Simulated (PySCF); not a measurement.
# C$_{8}$H$_{6}$O, SMILES `c1ccc2occc2c1`: electronic structure

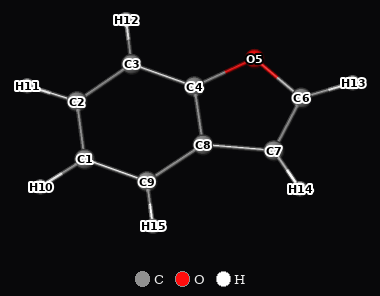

The molecule, with its atoms numbered as below. No frequency check shows the geometry to be a minimum.

Geometry (Å), atoms numbered from 1:

```
C1       2.1246    0.6867    0.0000
C2       2.0978   -0.7096    0.0000
C3       0.9077   -1.4086    0.0000
C4      -0.2609   -0.6629    0.0000
O5      -1.5349   -1.1206    0.0000
C6      -2.3327   -0.0270    0.0000
C7      -1.6293    1.1285    0.0000
C8      -0.2516    0.7471    0.0000
C9       0.9637    1.4282    0.0000
H10      3.0799    1.1906    0.0000
H11      3.0305   -1.2532    0.0000
H12      0.8788   -2.4865    0.0000
H13     -3.3900   -0.2109    0.0000
H14     -2.0241    2.1237    0.0000
H15      0.9878    2.5072    0.0000
```

## 1. Excited states

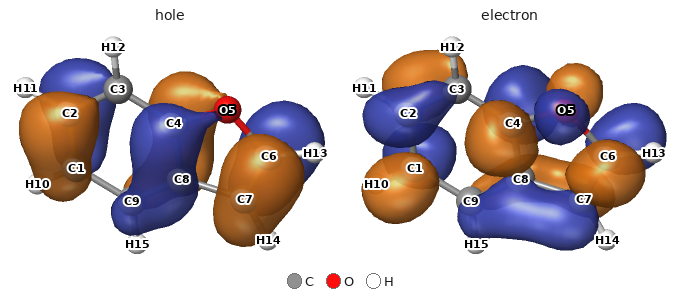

Leading natural transition orbital pair of S₃ (full linear response singlet states); the surfaces enclose about 78 % of each orbital's density.

Computed with PySCF, PBE0/def2-SVP, geometry: GFN2-xTB. Without diffuse functions Rydberg states are missing, so the states' numbers hold for this basis only.

**Give its energy, strength and character.**

6.36 eV (195 nm), f = 0.285 (bright), π → π*; the leading pair carries 70 %; hole on C6 (18 %), C7 (16 %) and C2, C4 and C8 (12 % each), electron on C4 (15 %), C6 (13 %) and C1 (12 %) (shares are of the whole state, not of the leading pair alone); their centroids lie 0.4 Å apart. In canonical orbitals it is mainly HOMO → LUMO+1 (56 %). The HOMO–LUMO gap is 5.92 eV.

## 2. Removing or adding an electron

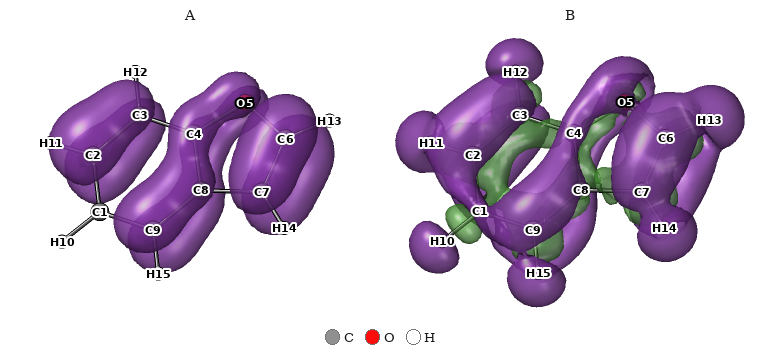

The Fukui function f⁻ from two separate SCF calculations and the density of the HOMO, at ±0.01 e/Å³ (purple positive, green negative).

Level of theory: TPSSh/6-31+G* (PySCF), at a geometry from GFN2-xTB.

**Which panel is which, and how good is the frozen-orbital picture?**

B is f⁻ (it has negative regions), A the HOMO density. The HOMO lies on C6 (20 %), C2 and C7 (16 % each) and C9 (12 %); f⁻ (Hirshfeld-condensed) is largest on C6 (0.14), C2 (0.11) and C7 (0.11); the vertical ionisation energy is 8.12 eV (the stability of the cation's solution wasn't checked). Relaxation shifts 24 % of the electron between atoms. The orbital energy is −5.86 eV.

## 3. Localised orbitals

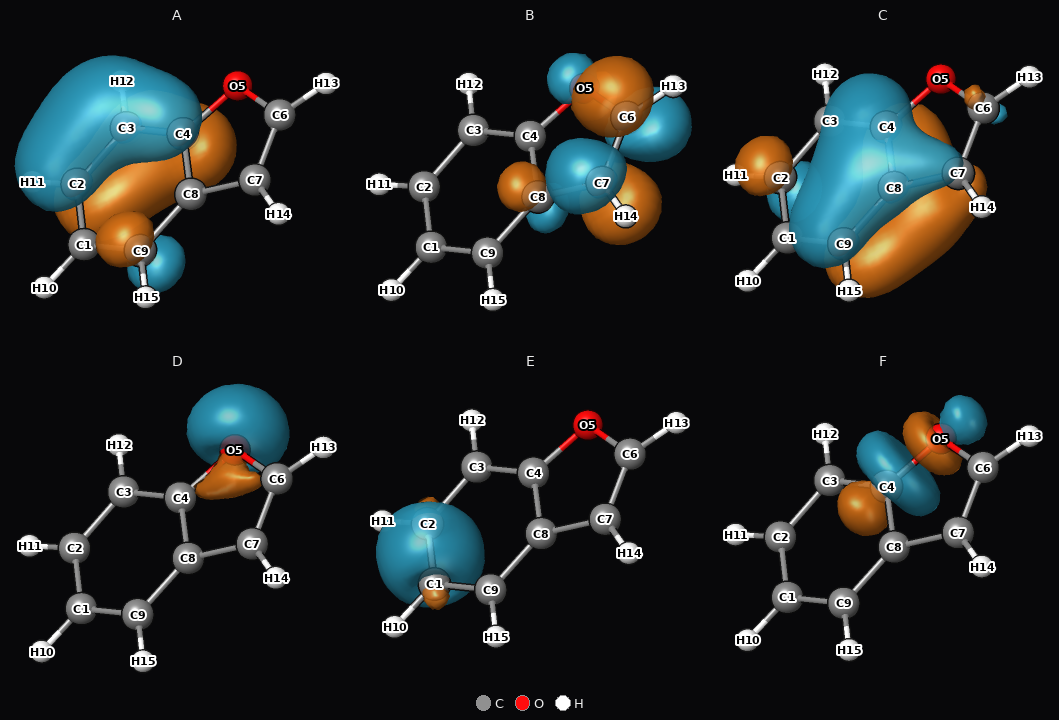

Intrinsic bond orbitals (IBO), occupied and valence-virtual; each surface holds about 85 % of the orbital's density. Energies are diagonal elements of the Fock matrix.

Method: PBE0/6-311G**; geometry: GFN2-xTB; program: PySCF.

**What does each orbital represent in a Lewis picture?**

By panel:
- A: delocalised π orbital mainly over C3, C2 and C4 (C3 51 %, C2 25 %, C4 19 %; −8.6 eV)
- B: π* orbital C7–C6 (C7 44 %, C6 43 %, O5 6 %; 2.2 eV)
- C: delocalised π orbital mainly over C8, C4 and C9 and further atoms (C8 50 %, C4 21 %, C9 19 %; −8.8 eV)
- D: lone pair on O5 (sp1.4-type) (O5 98 %; −15.1 eV)
- E: σ bond C2–C1 (C2 50 %, C1 49 %; −16.6 eV)
- F: σ* orbital C4–O5, mostly on C4 (C4 63 %, O5 35 %; 10.1 eV)

The PySCF runs shown took 6.6 min, 3 min and 20 s on 1 thread of Intel(R) Xeon(R) 6975P-C (Granite Rapids), with other jobs on the host.
